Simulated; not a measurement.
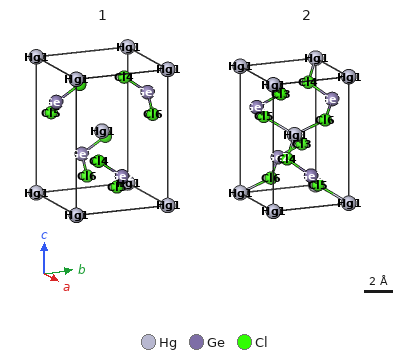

Two geometries of a crystal of HgGeCl$_{4}$ (built on the InPS4-82 type type), drawn at one scale. One is the start of a relaxation, the other its converged end. The picture is a ball-and-stick view of the conventional cell (2 times the calculation's cell), seen slightly off an axis. Lengths and directions refer to the drawn axes.

All numbers below come from an electronic-structure code, DFT, PBEsol, plane waves, PAW. Settings: plane-wave cutoff 420 eV; k-point mesh 6 × 6 × 6; occupations fermi dirac; smearing width 0.03 eV; no spin polarisation; cell and atoms relaxed; force threshold 0.01 eV/Å; at most 120 steps.

Which geometry has the lower energy?

Structure 1 is the relaxed one. The largest moves relative to the cell, 1.06 Å, are those of Cl3, Cl4, Cl5 and Cl6. Cl6 goes along +b. Hg and Ge stay in place. The volume changes by +57.8 %, with a = b 5.959 → 7.220 Å (+21.2 %), c 9.447 → 10.153 Å (+7.5 %). Some distances before and after: Hg1–Cl3 2.600 → 3.910 Å, Ge2–Cl3 2.127 → 2.122 Å. Bonds break, among them: Hg1–Cl3 (2.60 → 3.91 Å), Hg1–Cl4 (2.60 → 3.91 Å), Hg1–Cl5 (2.60 → 3.91 Å), Hg1–Cl6 (2.60 → 3.91 Å). Bond angles that change, for instance: Cl3–Ge2–Cl4 116.2° → 109.7°, Cl3–Ge2–Cl5 106.2° → 109.4°. The space group stays I-4 (No. 82). The energy falls by 2.534 eV per cell of the calculation in 14 accepted moves (16 points after the start). The largest force component goes from 1.4 to 0.0011 eV/Å. The pressure goes from 9.42 to 0.00 GPa. The SCF was repeated twice at an unchanged geometry on a basis and grid sized afresh for the cell, which shifted the energy by 40.7 meV per cell of the calculation at most.

Limits of the set-up: layers or molecules are held without a dispersion correction, so their spacing is unreliable.

Cost: the PBEsol relaxation behind this (6 atoms in its input) needed 2.4 min on 2 threads of Arm Neoverse V2, with a peak memory of 0.64 GiB. Launch command: `dft run input.yaml --threads 2 --pin off --max-ram 2211MiB --backend cpu --events-out ev --progress --plain --runs-dir out`. The host was shared, and the program was a development build.
